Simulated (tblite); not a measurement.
## Geometry relaxation, with input and output: C$_{5}$H$_{13}$FSi$_{3}$ (part 1 of 2)

The run: geometry relaxation of C$_{5}$H$_{13}$FSi$_{3}$. Method and program: GFN2-xTB geometry optimisation, gas phase (tblite 0.8.0).

It belongs to a series of runs on one base structure; here: SiH2 inserted into a Si-C bond.

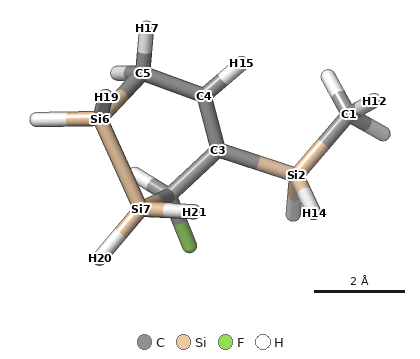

Fig. 1: The structure as given in the input (stick view, seen at a tilt; atoms are numbered from 1 in the order of the input). Bond lengths as drawn: C–C 1.30 to 1.51 Å, C–F 1.35 Å, C–H 1.09 to 1.13 Å, C–Si 1.84 to 1.88 Å, H–Si 1.43 to 1.48 Å and Si–Si 2.24 Å.

Input:
```
{"job": {"kind": "relax", "xc": "GFN2-xTB", "basis": "xTB"}, "charge": 0, "multiplicity": 1}
C     -3.274400     0.040100     0.809200
Si    -2.051000     0.752300    -0.363100
C     -0.381700    -0.069600    -0.300200
C      0.071400    -0.714500     0.735000
C      1.383200    -1.385500     0.830500
Si     2.829400    -0.254700     0.461300
Si     1.879400     1.169600    -0.988100
C      0.478300     0.038400    -1.537100
F     -0.214300     0.512000    -2.598200
H     -4.288900     0.118800     0.313500
H     -3.124500    -1.013200     1.025900
H     -3.322900     0.659900     1.727500
H     -2.564000     0.476900    -1.716800
H     -1.833000     2.190300    -0.245400
H     -0.588800    -0.763000     1.625300
H      1.403800    -2.234100     0.124100
H      1.522500    -1.695800     1.881800
H      3.826600    -1.079700    -0.254200
H      3.385300     0.401000     1.647500
H      2.744600     1.603300    -2.045800
H      1.267000     2.234000    -0.176600
H      0.841500    -0.967300    -1.758400
```

The first line tells a small driver script what to run in tblite; the rest is the geometry in Å.

Hardware: 1 CPU thread, shared host.

Launched with:
```bash
OMP_NUM_THREADS=1 python <driver script> task.json out
```

The program's output:
```
step      E/eV     max force
  0    -739.67196    2.302
  1    -739.85904    1.684
  2    -739.93295    0.770
  3    -739.99119    0.575
  4    -740.09246    0.573
  5    -740.11558    0.336
  6    -740.13654    0.331
  7    -740.15306    0.345
  8    -740.17262    0.373
  9    -740.19087    0.386
 10    -740.20397    0.282
 11    -740.20992    0.152
 12    -740.21354    0.138
 13    -740.21676    0.111
 14    -740.21980    0.153
 15    -740.22282    0.142
 16    -740.22538    0.108
 17    -740.22745    0.110
 18    -740.22944    0.099
 19    -740.23166    0.122
 20    -740.23411    0.126
 21    -740.23664    0.101
 22    -740.23937    0.136
 23    -740.24266    0.152
 24    -740.24666    0.158
 25    -740.25076    0.133
 26    -740.25435    0.126
 27    -740.25805    0.170
 28    -740.26337    0.253
 29    -740.27044    0.288
 30    -740.27744    0.226
 31    -740.28290    0.159
 32    -740.28716    0.139
 33    -740.29271    0.201
 34    -740.30074    0.253
 35    -740.30942    0.232
 36    -740.31603    0.162
 37    -740.32055    0.156
 38    -740.32389    0.173
 39    -740.32660    0.271
 40    -740.32994    0.143
 41    -740.33238    0.072
 42    -740.33337    0.079
 43    -740.33471    0.075
 44    -740.33600    0.075
 45    -740.33750    0.073
 46    -740.33907    0.081
 47    -740.34052    0.086
 48    -740.34154    0.076
 49    -740.34230    0.065
 50    -740.34307    0.060
 51    -740.34394    0.065
 52    -740.34483    0.070
 53    -740.34563    0.065
 54    -740.34625    0.059
 55    -740.34673    0.049
 56    -740.34713    0.046
 57    -740.34749    0.040
 58    -740.34794    0.042
 59    -740.34839    0.055
 60    -740.34885    0.053
 61    -740.34927    0.054
 62    -740.34969    0.045
 63    -740.35009    0.038
 64    -740.35042    0.038
 65    -740.35066    0.033
 66    -740.35090    0.037
 67    -740.35123    0.040
 68    -740.35171    0.053
 69    -740.35223    0.047
 70    -740.35265    0.043
 71    -740.35296    0.036
 72    -740.35331    0.040
 73    -740.35378    0.055
 74    -740.35435    0.055
 75    -740.35490    0.058
 76    -740.35537    0.050
 77    -740.35582    0.042
 78    -740.35627    0.046
 79    -740.35664    0.034
 80    -740.35689    0.031
 81    -740.35710    0.034
 82    -740.35736    0.044
 83    -740.35770    0.048
 84    -740.35809    0.048
 85    -740.35841    0.045
 86    -740.35866    0.042
 87    -740.35888    0.044
 88    -740.35915    0.038
 89    -740.35938    0.045
 90    -740.35957    0.035
 91    -740.35971    0.023
 92    -740.35986    0.027
 93    -740.36003    0.033
 94    -740.36020    0.031
 95    -740.36033    0.020
 96    -740.36040    0.018
 97    -740.36046    0.016
 98    -740.36053    0.022
 99    -740.36063    0.024
100    -740.36072    0.025
101    -740.36081    0.019
102    -740.36089    0.018
103    -740.36098    0.021
104    -740.36110    0.024
105    -740.36124    0.029
106    -740.36136    0.030
107    -740.36143    0.022
108    -740.36147    0.016
109    -740.36152    0.018
110    -740.36158    0.024
111    -740.36169    0.029
112    -740.36180    0.027
113    -740.36188    0.016
114    -740.36192    0.017
115    -740.36196    0.016
116    -740.36200    0.015
117    -740.36205    0.015
118    -740.36210    0.014
119    -740.36215    0.017
120    -740.36220    0.022
121    -740.36227    0.024
122    -740.36235    0.020
123    -740.36240    0.017
124    -740.36244    0.011
125    -740.36247    0.012
126    -740.36250    0.011
127    -740.36253    0.011
128    -740.36256    0.011
129    -740.36259    0.014
130    -740.36264    0.018
131    -740.36270    0.021
132    -740.36275    0.020
133    -740.36279    0.015
134    -740.36282    0.015
135    -740.36285    0.011
136    -740.36287    0.012
137    -740.36290    0.013
138    -740.36293    0.014
139    -740.36296    0.014
140    -740.36298    0.010
141    -740.36301    0.011
142    -740.36304    0.012
143    -740.36306    0.016
144    -740.36309    0.013
145    -740.36311    0.009
```

Trajectory as extended XYZ (Å, eV, eV/Å), 10 of the 146 frames kept, from step=0 to step=145:
```
22
Properties=species:S:1:pos:R:3:forces:R:3 step=0 energy=-739.67196
C    -3.2744    0.0401    0.8092   -1.9600   0.2630   0.6050
Si   -2.0510    0.7523   -0.3631    0.4410   0.4030  -1.5680
C    -0.3817   -0.0696   -0.3002   -0.3270   0.6390  -1.8260
C     0.0714   -0.7145    0.7350   -0.3130  -0.6820   2.1760
C     1.3832   -1.3855    0.8305   -0.0610  -0.6840   0.9210
Si    2.8294   -0.2547    0.4613    1.2120   0.0600  -0.2180
Si    1.8794    1.1696   -0.9881    0.1780   0.8580   0.3820
C     0.4783    0.0384   -1.5371   -0.2970  -0.3430   1.1140
F    -0.2143    0.5120   -2.5982   -0.4180   0.1400  -0.8390
H    -4.2889    0.1188    0.3135    0.9950  -0.0800   0.7060
H    -3.1245   -1.0132    1.0259    0.0340   0.1920   0.2410
H    -3.3229    0.6599    1.7275   -0.0460  -0.7540  -0.3980
H    -2.5640    0.4769   -1.7168   -0.0560   0.0680   0.0460
H    -1.8330    2.1903   -0.2454   -0.0560   0.2180   0.1520
H    -0.5888   -0.7630    1.6253    0.5570  -0.0550  -0.4740
H     1.4038   -2.2341    0.1241    0.0490   0.0860   0.5470
H     1.5225   -1.6958    1.8818   -0.1830  -0.5790  -0.5690
H     3.8266   -1.0797   -0.2542    0.0860   0.0190   0.3500
H     3.3853    0.4010    1.6475    0.0400  -0.2330   0.0700
H     2.7446    1.6033   -2.0458    0.1100   0.3230  -0.5250
H     1.2670    2.2340   -0.1766   -0.0110   0.2080  -0.3940
H     0.8415   -0.9673   -1.7584    0.0240  -0.0670  -0.5000
22
Properties=species:S:1:pos:R:3:forces:R:3 step=16 energy=-740.22538
C    -3.3143    0.0568    0.8115   -0.0070  -0.0290   0.0670
Si   -2.0790    0.7388   -0.4582   -0.0640  -0.0450  -0.0470
C    -0.3991   -0.1191   -0.3298    0.0340   0.0610   0.0830
C     0.0566   -0.7335    0.7680    0.0070   0.0270  -0.0510
C     1.3860   -1.4130    0.8883   -0.0620  -0.0110   0.0200
Si    2.8877   -0.2716    0.4920    0.0430   0.0000  -0.0180
Si    1.9291    1.2273   -0.9799   -0.0630   0.0530  -0.0120
C     0.4908    0.0479   -1.5139   -0.0260  -0.0190  -0.0080
F    -0.2095    0.5552   -2.6003    0.0250   0.0650  -0.0290
H    -4.3266    0.1202    0.4259    0.0110   0.0250  -0.0190
H    -3.1247   -0.9840    1.0514    0.0080  -0.0400  -0.0050
H    -3.2929    0.6168    1.7389    0.0450   0.0240   0.0630
H    -2.6438    0.5196   -1.7893   -0.0180  -0.0310  -0.0380
H    -1.8812    2.1786   -0.2404    0.0200   0.0490   0.0140
H    -0.5763   -0.7644    1.6454   -0.0020  -0.0560  -0.0460
H     1.4157   -2.2520    0.1856    0.0140   0.0430  -0.0320
H     1.4787   -1.8441    1.8830    0.0260  -0.0320   0.0500
H     3.9425   -1.1251   -0.0851   -0.0260   0.0200   0.0330
H     3.4551    0.2759    1.7284   -0.0540   0.0070   0.0480
H     2.6371    1.7000   -2.1707    0.0300  -0.0720  -0.0340
H     1.2732    2.4056   -0.3940    0.0400  -0.0230  -0.0160
H     0.8845   -0.9165   -1.8594    0.0180  -0.0160  -0.0220
22
Properties=species:S:1:pos:R:3:forces:R:3 step=32 energy=-740.28716
C    -3.2645    0.0440    0.8970    0.0530   0.0040  -0.0170
Si   -2.1281    0.6980   -0.4736    0.0690  -0.0260  -0.0940
C    -0.4173   -0.1004   -0.3621    0.0550  -0.0170   0.0240
C     0.0115   -0.7779    0.7080    0.0400   0.1090  -0.0080
C     1.3603   -1.4075    0.8482   -0.0880  -0.0380  -0.0190
Si    2.8466   -0.2032    0.6012   -0.0640  -0.0660  -0.0200
Si    2.0131    1.2097   -1.0293   -0.1050   0.0110   0.0060
C     0.4869    0.1260   -1.5258   -0.0100   0.0280  -0.0010
F    -0.2058    0.7512   -2.5594    0.0190  -0.0050  -0.0330
H    -4.3060    0.2185    0.6436    0.0510  -0.0390   0.0160
H    -3.1189   -1.0229    1.0338   -0.1180  -0.0120   0.0470
H    -3.0748    0.5355    1.8458    0.0170  -0.0270   0.0170
H    -2.7116    0.3907   -1.7810   -0.0480  -0.0180   0.0070
H    -1.9568    2.1454   -0.3126    0.0010   0.1010  -0.0200
H    -0.6701   -0.8923    1.5414    0.1070  -0.0210   0.0030
H     1.4613   -2.1731    0.0732    0.0070  -0.0510   0.0220
H     1.4235   -1.9110    1.8124    0.0300  -0.0510  -0.0380
H     3.9721   -1.0367    0.1314   -0.0190   0.0750   0.1160
H     3.2073    0.3379    1.9199    0.0080   0.0280  -0.0820
H     2.7568    1.4155   -2.2818    0.0110   0.0340   0.1120
H     1.4612    2.4967   -0.5805    0.0730  -0.0480  -0.0630
H     0.8427   -0.8246   -1.9520   -0.0890   0.0290   0.0250
22
Properties=species:S:1:pos:R:3:forces:R:3 step=48 energy=-740.34154
C    -3.1848    0.0326    0.9792   -0.0220   0.0070   0.0040
Si   -2.1590    0.6612   -0.4876   -0.0180   0.0360  -0.0080
C    -0.4214   -0.0720   -0.3871    0.0010   0.0120  -0.0140
C     0.0051   -0.8039    0.6466   -0.0200  -0.0410  -0.0210
C     1.3418   -1.4560    0.7671    0.0240   0.0150   0.0020
Si    2.7683   -0.1673    0.6908   -0.0320   0.0350   0.0340
Si    2.0682    1.1637   -1.0650    0.0480  -0.0570  -0.0130
C     0.4598    0.2032   -1.5585    0.0340   0.0150   0.0000
F    -0.2395    0.9394   -2.5135    0.0100  -0.0260  -0.0190
H    -4.2146    0.3566    0.8733   -0.0140   0.0130   0.0200
H    -3.1891   -1.0520    1.0325   -0.0060   0.0010   0.0010
H    -2.8189    0.4121    1.9282    0.0040   0.0040  -0.0040
H    -2.8146    0.2437   -1.7326    0.0280  -0.0230   0.0090
H    -2.0695    2.1275   -0.4438    0.0160  -0.0010   0.0070
H    -0.6763   -0.9558    1.4718    0.0510  -0.0130   0.0310
H     1.4901   -2.1484   -0.0671   -0.0230   0.0200  -0.0090
H     1.3842   -2.0455    1.6821    0.0100  -0.0070  -0.0170
H     4.0269   -0.9022    0.4904   -0.0210   0.0120   0.0180
H     2.8743    0.4909    2.0003   -0.0070  -0.0130  -0.0120
H     2.9417    1.1751   -2.2466   -0.0250   0.0150  -0.0110
H     1.6861    2.5528   -0.8012   -0.0370  -0.0280   0.0200
H     0.7308   -0.7361   -2.0619   -0.0020   0.0240  -0.0180
22
Properties=species:S:1:pos:R:3:forces:R:3 step=64 energy=-740.35042
C    -3.1779    0.0554    0.9990    0.0030   0.0060  -0.0070
Si   -2.1543    0.6572   -0.4823   -0.0060   0.0250  -0.0060
C    -0.4162   -0.0758   -0.3944   -0.0040  -0.0110  -0.0110
C     0.0156   -0.8168    0.6305    0.0010  -0.0130   0.0130
C     1.3517   -1.4689    0.7301    0.0340   0.0050  -0.0040
Si    2.7493   -0.1500    0.7220   -0.0070   0.0070  -0.0100
Si    2.0766    1.1364   -1.0764   -0.0200  -0.0080   0.0140
C     0.4601    0.1902   -1.5728    0.0120   0.0110   0.0060
F    -0.2292    0.9489   -2.5180   -0.0110  -0.0290  -0.0070
H    -4.1952    0.4260    0.9295    0.0000   0.0200  -0.0100
H    -3.2299   -1.0285    1.0331    0.0030  -0.0080   0.0110
H    -2.7706    0.4005    1.9442    0.0080   0.0040   0.0010
H    -2.7929    0.1933   -1.7196   -0.0160   0.0150   0.0040
H    -2.0654    2.1243   -0.4614    0.0050  -0.0170  -0.0080
H    -0.6441   -0.9559    1.4741   -0.0060  -0.0310   0.0220
H     1.5148   -2.1110   -0.1393   -0.0120  -0.0150  -0.0220
H     1.3982   -2.1051    1.6124   -0.0110   0.0040   0.0010
H     4.0309   -0.8597    0.6106    0.0100   0.0100  -0.0050
H     2.7624    0.5268    2.0240   -0.0040   0.0050   0.0210
H     2.9368    1.1675   -2.2653    0.0020   0.0040  -0.0020
H     1.6626    2.5132   -0.7934   -0.0010  -0.0020  -0.0060
H     0.7062   -0.7488   -2.0890    0.0200   0.0200   0.0040
```

Timing: the GFN2-xTB geometry optimisation behind this (22 atoms in its input) took 3 s of wall time on one thread of Arm Neoverse N1, with a peak memory of 0.18 GiB. The machine was shared with other jobs, which can slow a run.
